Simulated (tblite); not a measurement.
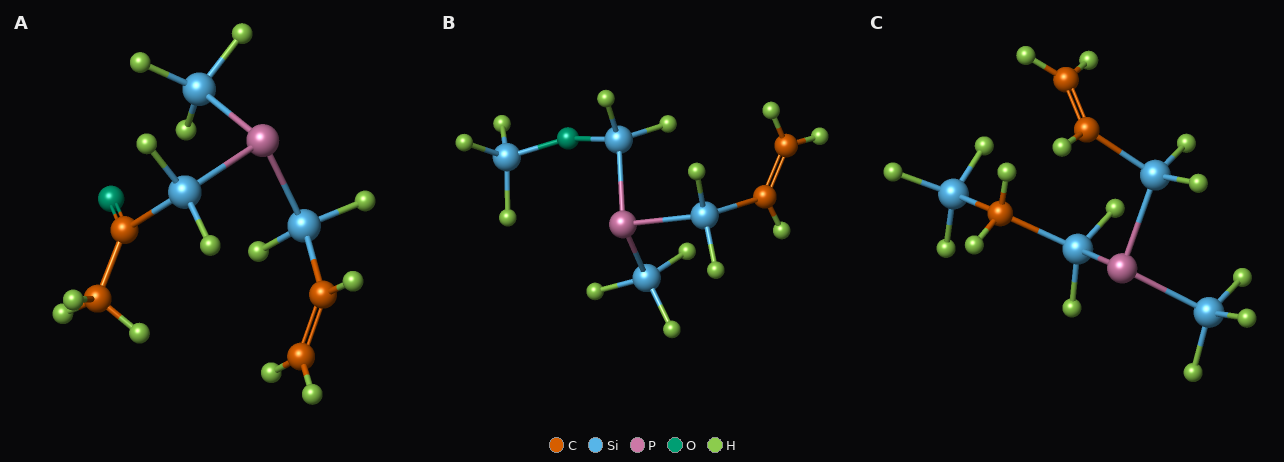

Figure made from data computed with tblite.

### Match each picture to its SMILES.
(1) C=C[SiH2]P([SiH3])[SiH2]O[SiH3]
(2) C=C[SiH2]P([SiH3])[SiH2]C(C)=O
(3) C=C[SiH2]P([SiH3])[SiH2]C[SiH3]

A is (2), B is (1), C is (3).

Run times: 3 timed runs behind this (inputs of 21 to 23 atoms) needed 1.3 to 1.5 s of wall time each, on one thread of Arm Neoverse V2. The hosts were shared, so the times are rough.
